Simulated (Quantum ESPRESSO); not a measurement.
## Workfunction calculation of Ga

Ga (2 atoms in the cell), computed with Kohn-Sham DFT of a periodic cell, PBE, PseudoDojo 0.4.1 SR PBE standard (Quantum ESPRESSO 7.5).

The run did not end well.

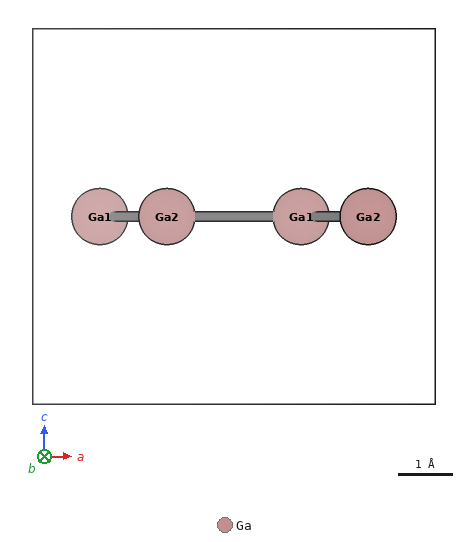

The structure as given in the input (ball-and-stick view of the 2 × 1 repeat of the cell, with the vacuum cut short, along the b axis; atoms are numbered from 1 in the order of the input). An atom can appear more than once, as a periodic image. Near neighbours in the periodic cell (some may lie outside the picture): Ga has 3 Ga at 2.50 Å.

**Input**
```
&CONTROL
  calculation = 'scf'
  prefix = 'pwscf'
  outdir = './tmp'
  pseudo_dir = './pseudo'
  tprnfor = .true.
  disk_io = 'low'
/
&SYSTEM
  ibrav = 0
  celldm(1) = 8
  nat = 2
  ntyp = 1
  ecutwfc = 80
  nbnd = 20
  occupations = 'smearing'
  smearing = 'fd'
  degauss = 0.00367493
/
&ELECTRONS
  conv_thr = 2d-09
  electron_maxstep = 150
  mixing_beta = 0.3
  mixing_mode = 'local-TF'
/
ATOMIC_SPECIES
Ga    69.7230 Ga.upf
CELL_PARAMETERS alat
  1.0229252863635   0.0000000000000   0.0000000000000
 -0.5114614621029   0.8858799856480  -0.0000000000000
  0.0000000000000   0.0000000000000   5.6219352207617
ATOMIC_POSITIONS crystal
Ga     0.3333300000    0.6666700000    0.2941200000
Ga     0.6666700000    0.3333300000    0.2941200000
K_POINTS automatic
7 7 1 0 0 0
```

Machine: 1 thread of Arm Neoverse V1, 112 GiB of memory available, shared host.

Run as:
```bash
OMP_NUM_THREADS=1 pw.x -in pw.in > pw.out
```

**Output**
```
This program is part of the open-source Quantum ESPRESSO suite
     for quantum simulation of materials; please cite
         "P. Giannozzi et al., J. Phys.:Condens. Matter 21 395502 (2009);
         "P. Giannozzi et al., J. Phys.:Condens. Matter 29 465901 (2017);
         "P. Giannozzi et al., J. Chem. Phys. 152 154105 (2020);
          URL
     in publications or presentations arising from this work. More details at

     Message from routine setup:
     using ibrav=0 with symmetry is DISCOURAGED, use correct ibrav instead

     G-vector sticks info
     --------------------
     sticks:   dense  smooth     PW     G-vecs:    dense   smooth      PW
     Sum        1483    1483    433               252407   252407   39077

     Using Slab Decomposition

     bravais-lattice index     =            0
     lattice parameter (alat)  =       8.0000  a.u.
     unit-cell volume          =    2608.4025 (a.u.)^3
     number of atoms/cell      =            2
     number of atomic types    =            1
     number of electrons       =        26.00
     number of Kohn-Sham states=           20
     kinetic-energy cutoff     =      80.0000  Ry
     charge density cutoff     =     320.0000  Ry
     scf convergence threshold =      2.0E-09
     mixing beta               =       0.3000
     number of iterations used =            8  local-TF  mixing
     Exchange-correlation= PBE
                           (   1   4   3   4   0   0   0)

     celldm(1)=   8.000000  celldm(2)=   0.000000  celldm(3)=   0.000000
     celldm(4)=   0.000000  celldm(5)=   0.000000  celldm(6)=   0.000000

     crystal axes: (cart. coord. in units of alat)
               a(1) = (   1.022925   0.000000   0.000000 )
               a(2) = (  -0.511461   0.885880  -0.000000 )
               a(3) = (   0.000000   0.000000   5.621935 )

     reciprocal axes: (cart. coord. in units 2 pi/alat)
               b(1) = (  0.977589  0.564409 -0.000000 )
               b(2) = (  0.000000  1.128821  0.000000 )
               b(3) = ( -0.000000  0.000000  0.177875 )

     PseudoPot. # 1 for Ga read from file:
     Ga.upf
     Pseudo is Norm-conserving + core correction, Zval = 13.0
     Generated using ONCVPSP code by D. R. Hamann
     Using radial grid of 1902 points,  6 beta functions with:
                l(1) =   0
                l(2) =   0
                l(3) =   1
                l(4) =   1
                l(5) =   2
                l(6) =   2

     atomic species   valence    mass     pseudopotential
     Ga               13.00    69.72300     Ga( 1.00)

      2 Sym. Ops. (no inversion) found

   Cartesian axes

     site n.     atom                  positions (alat units)
         1        Ga     tau(   1) = (  -0.0000043   0.5905896   1.6535236  )
         2        Ga     tau(   2) = (   0.5114682   0.2952904   1.6535236  )

     number of k points=    25  Fermi-Dirac smearing, width (Ry)=  0.0037
                       cart. coord. in units 2pi/alat
        k(    1) = (   0.0000000   0.0000000   0.0000000), wk =   0.0408163
        k(    2) = (   0.0000000   0.1612602   0.0000000), wk =   0.0816327
        k(    3) = (   0.0000000   0.3225203   0.0000000), wk =   0.0816327
        k(    4) = (   0.0000000   0.4837805   0.0000000), wk =   0.0816327
        k(    5) = (   0.1396555   0.0806299   0.0000000), wk =   0.0816327
        k(    6) = (   0.1396555   0.2418900   0.0000000), wk =   0.0816327
        k(    7) = (   0.1396555   0.4031502   0.0000000), wk =   0.0816327
        k(    8) = (   0.1396555   0.5644104   0.0000000), wk =   0.0816327
        k(    9) = (   0.1396555  -0.4031506   0.0000000), wk =   0.0816327
        k(   10) = (   0.1396555  -0.2418904   0.0000000), wk =   0.0816327
        k(   11) = (   0.1396555  -0.0806303   0.0000000), wk =   0.0816327
        k(   12) = (   0.2793110   0.1612598   0.0000000), wk =   0.0816327
        k(   13) = (   0.2793110   0.3225199   0.0000000), wk =   0.0816327
        k(   14) = (   0.2793110   0.4837801   0.0000000), wk =   0.0816327
        k(   15) = (   0.2793110   0.6450402   0.0000000), wk =   0.0816327
        k(   16) = (   0.2793110  -0.3225207   0.0000000), wk =   0.0816327
        k(   17) = (   0.2793110  -0.1612605   0.0000000), wk =   0.0816327
        k(   18) = (   0.2793110  -0.0000004   0.0000000), wk =   0.0816327
        k(   19) = (   0.4189665   0.2418897   0.0000000), wk =   0.0816327
        k(   20) = (   0.4189665   0.4031498   0.0000000), wk =   0.0816327
        k(   21) = (   0.4189665   0.5644100   0.0000000), wk =   0.0816327
        k(   22) = (   0.4189665   0.7256701   0.0000000), wk =   0.0816327
        k(   23) = (   0.4189665  -0.2418908   0.0000000), wk =   0.0816327
        k(   24) = (   0.4189665  -0.0806306   0.0000000), wk =   0.0816327
        k(   25) = (   0.4189665   0.0806295   0.0000000), wk =   0.0816327

     Dense  grid:   252407 G-vectors     FFT dimensions: (  48,  48, 270)

     Initial potential from superposition of free atoms

     starting charge      25.9947, renormalised to      26.0000

     negative rho (up, down):  2.846E-05 0.000E+00
     Starting wfcs are   18 randomized atomic wfcs +    2 random wfcs

     Self-consistent Calculation

     iteration #  1     ecut=    80.00 Ry     beta= 0.30
     Davidson diagonalization with overlap
     ethr =  1.00E-02,  avg # of iterations =  6.6

     Threshold (ethr) on eigenvalues was too large:
     Diagonalizing with lowered threshold

     Davidson diagonalization with overlap
     ethr =  2.19E-04,  avg # of iterations = 10.0

     total energy              =    -305.80885732 Ry
     estimated scf accuracy    <       0.05793677 Ry

     iteration #  2     ecut=    80.00 Ry     beta= 0.30
     Davidson diagonalization with overlap
     ethr =  2.23E-04,  avg # of iterations =  1.0

     total energy              =    -305.79566042 Ry
     estimated scf accuracy    <       0.03456842 Ry

     iteration #  3     ecut=    80.00 Ry     beta= 0.30
     Davidson diagonalization with overlap
     ethr =  1.33E-04,  avg # of iterations =  7.0

     total energy              =    -305.79985724 Ry
     estimated scf accuracy    <       0.00174737 Ry

     iteration #  4     ecut=    80.00 Ry     beta= 0.30
     Davidson diagonalization with overlap
     ethr =  6.72E-06,  avg # of iterations =  9.1

     total energy              =    -305.79978448 Ry
     estimated scf accuracy    <       0.00115708 Ry

     iteration #  5     ecut=    80.00 Ry     beta= 0.30
     Davidson diagonalization with overlap
     ethr =  4.45E-06,  avg # of iterations =  4.0

     total energy              =    -305.79975830 Ry
     estimated scf accuracy    <       0.00056218 Ry

     iteration #  6     ecut=    80.00 Ry     beta= 0.30
     Davidson diagonalization with overlap
     ethr =  2.16E-06,  avg # of iterations =  7.5

     negative rho (up, down):  2.544E-07 0.000E+00

     total energy              =    -305.79980046 Ry
     estimated scf accuracy    <       0.00033388 Ry

     iteration #  7     ecut=    80.00 Ry     beta= 0.30
     Davidson diagonalization with overlap
     ethr =  1.28E-06,  avg # of iterations =  7.4

     negative rho (up, down):  2.916E-03 0.000E+00

     total energy              =    -305.79968579 Ry
     estimated scf accuracy    <       0.00049951 Ry

     iteration #  8     ecut=    80.00 Ry     beta= 0.30
     Davidson diagonalization with overlap
     ethr =  1.28E-06,  avg # of iterations =  9.5

     negative rho (up, down):  3.683E-03 0.000E+00

     total energy              =    -305.79972982 Ry
     estimated scf accuracy    <       0.00011612 Ry

     iteration #  9     ecut=    80.00 Ry     beta= 0.30
     Davidson diagonalization with overlap
     ethr =  4.47E-07,  avg # of iterations =  3.3

     negative rho (up, down):  1.162E-03 0.000E+00

     total energy              =    -305.79972597 Ry
     estimated scf accuracy    <       0.00006175 Ry

     iteration # 10     ecut=    80.00 Ry     beta= 0.30
     Davidson diagonalization with overlap
     ethr =  2.38E-07,  avg # of iterations =  6.4

     negative rho (up, down):  9.873E-04 0.000E+00

     total energy              =    -305.79973371 Ry
     estimated scf accuracy    <       0.00000444 Ry

     iteration # 11     ecut=    80.00 Ry     beta= 0.30
     Davidson diagonalization with overlap
     ethr =  1.71E-08,  avg # of iterations =  2.8

     negative rho (up, down):  9.312E-05 0.000E+00

     total energy              =    -305.79973360 Ry
     estimated scf accuracy    <       0.00000241 Ry

     iteration # 12     ecut=    80.00 Ry     beta= 0.30
     Davidson diagonalization with overlap
     ethr =  9.26E-09,  avg # of iterations =  7.1

     negative rho (up, down):  1.034E-05 0.000E+00

     total energy              =    -305.79973387 Ry
     estimated scf accuracy    <       0.00000003 Ry

     iteration # 13     ecut=    80.00 Ry     beta= 0.30
     Davidson diagonalization with overlap
     ethr =  1.08E-10,  avg # of iterations =  3.2

     negative rho (up, down):  3.814E-05 0.000E+00

     total energy              =    -305.79973318 Ry
     estimated scf accuracy    <       0.00000005 Ry

     iteration # 14     ecut=    80.00 Ry     beta= 0.30
     Davidson diagonalization with overlap
     ethr =  1.08E-10,  avg # of iterations =  3.4

     negative rho (up, down):  4.852E-06 0.000E+00

     total energy              =    -305.79973329 Ry
     estimated scf accuracy    <       0.00000003 Ry

     iteration # 15     ecut=    80.00 Ry     beta= 0.30
     Davidson diagonalization with overlap
     ethr =  1.08E-10,  avg # of iterations =  4.2
```

**Outcome**

| quantity | value |
| --- | --- |
| outcome | stopped at the time limit |
| wall time | 10 min |
| peak memory | 0.61 GiB |

**Diagnosis**

The run was cut off by its time limit, so the output is incomplete. Notes on the run: negative rho.
